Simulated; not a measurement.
**CHClGeN (SMILES N#[C][GeH][Cl]) (doublet): density, localisation and related maps**

```yaml
atoms:
  - { symbol: N, position_ang: [1.2974, -1.3781, 1.3892] }
  - { symbol: C, position_ang: [0.7590, -0.6966, 0.6299] }
  - { symbol: Ge, position_ang: [-0.0002, 0.3960, -0.7555] }
  - { symbol: Cl, position_ang: [-2.0177, -0.2602, -1.0155] }
  - { symbol: H, position_ang: [0.0114, 1.8652, -0.2895] }
```

Geometry: PBE0-D4/def2-TZVP.

All numbers below come from an electronic-structure code, UKS PBE0-D4/def2-TZVPP.

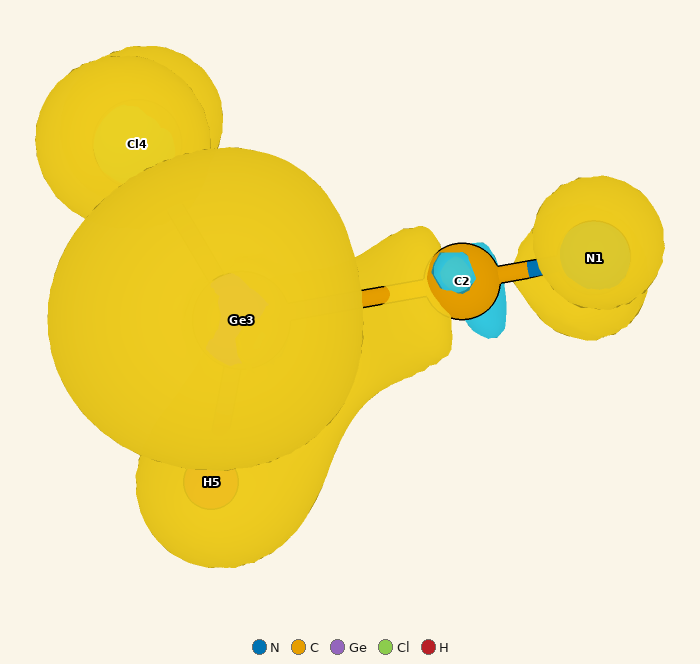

Figure 1. Isosurfaces of the spin density at +0.015 (yellow) and −0.015 e/Å³ (cyan), seen at a tilt.

Q: Where is the unpaired spin?

A: The unpaired spin (1 electron) lies mostly on Ge3 (about 0.7), Cl4 (about 0.1) and H5 (about 0.1), in electrons by Hirshfeld's partition.

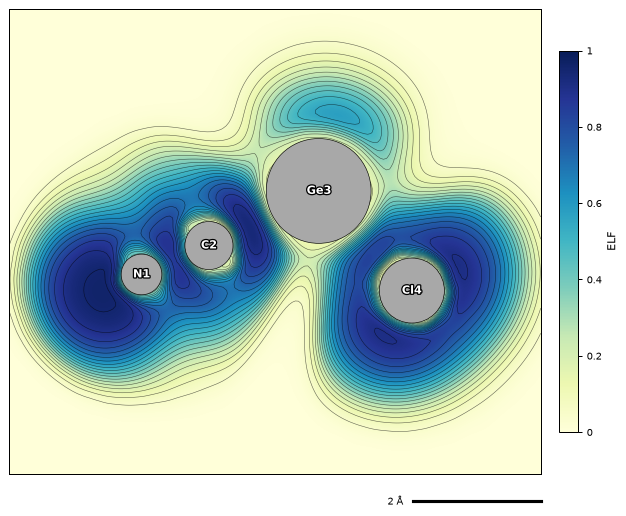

Figure 2. ELF on the plane of atoms C2, Ge3 and Cl4. Grey discs cover the atomic cores.

Q: Read the bonding off the picture.

A: The section cuts through N, C, Ge and Cl sites.
C–N (1.15 Å): the ELF peaks at about 0.85 between the atoms (a short, multiple covalent bond).
C–Ge (1.92 Å): the ELF peaks at about 0.95 in the valence shell of C, 0.7 Å from its nucleus, and is about 0.60 at the midpoint.
Ge–Cl (2.14 Å): the ELF peaks at about 0.80 in the valence shell of Cl, 0.9 Å from its nucleus, and is about 0.65 at the midpoint.
The ELF also peaks beside Cl4 and N1, away from the bonds: non-bonding electrons, paired or unpaired.

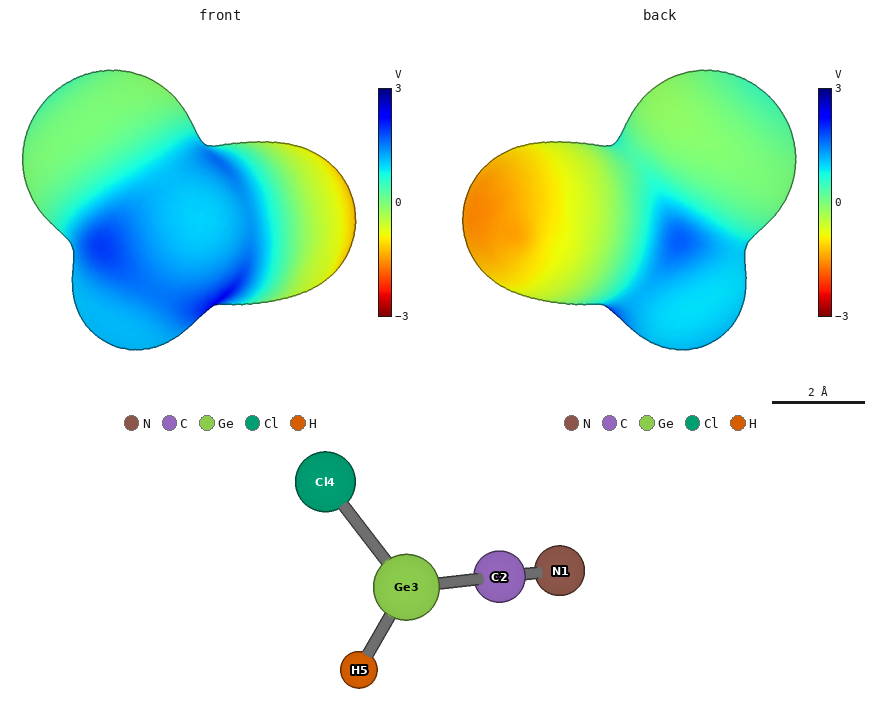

Figure 3. The molecular electrostatic potential painted on the density surface at 0.002 e/bohr³, seen from the front and from behind; the colour scale runs from red (negative) to blue (positive). The bare structure is drawn below in the same view.

Q: Describe the electrostatic potential map.

A: The most negative region (about −1.6 V) lies over N1, the most positive (about +2.2 V) over Ge3. Cl4 shows a σ-hole: about +0.4 V at the tip opposite its bond, against about 0.0 V on its flanks. N1 is a likely acceptor of a hydrogen bond.

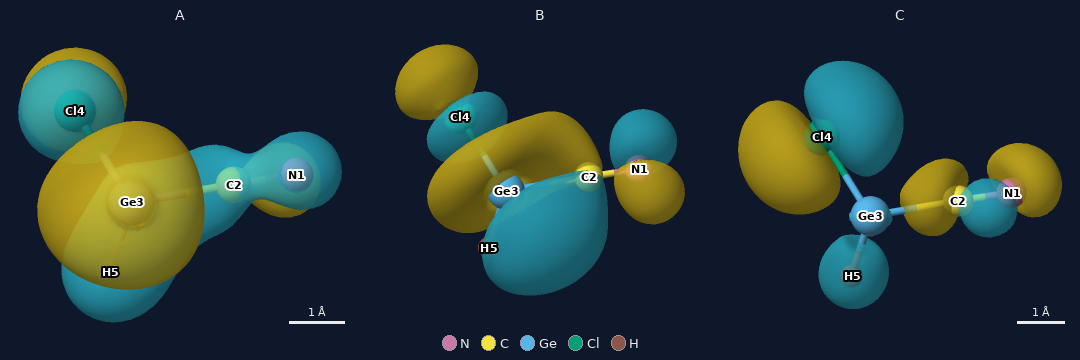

Figure 4. Three frontier orbitals at ±0.08 Å⁻³ᐟ² (yellow and cyan are the two phases), in no order.

Q: Which picture is the HOMO−1, the HOMO and the LUMO? All are α orbitals.

A: C is the HOMO−1 (α) (−9.75 eV). Its weight (Hirshfeld) is mainly on Cl4 (about 75 %), N1 (about 10 %), Ge3 (about 5 %) and C2 (about 5 %); largely a lone pair of Cl4. A is the HOMO (α) (−7.52 eV). By Hirshfeld shares it lies mainly on Ge3 (about 60 %), Cl4 (about 20 %), H5 (about 10 %), N1 (about 5 %) and C2 (about 5 %). B is the LUMO (α) (−1.49 eV). It lies mainly on Ge3 (about 40 %), Cl4 (about 20 %), C2 (about 15 %) and N1 (about 15 %).

Q: What is the gap between the highest occupied and lowest empty α orbitals?

A: 6.03 eV between the orbital energies.

Cost: the PBE0-D4/def2-TZVPP single point behind this (5 atoms in its input) took 2.6 s (wall time) on 4 threads of Intel Xeon at 2.6 GHz. Launch command: `dft run in.yaml --threads 4 --pin off --events-out ev --progress --plain --max-ram 10444MiB`. The host was shared, so the time is rough. The program was a development build.
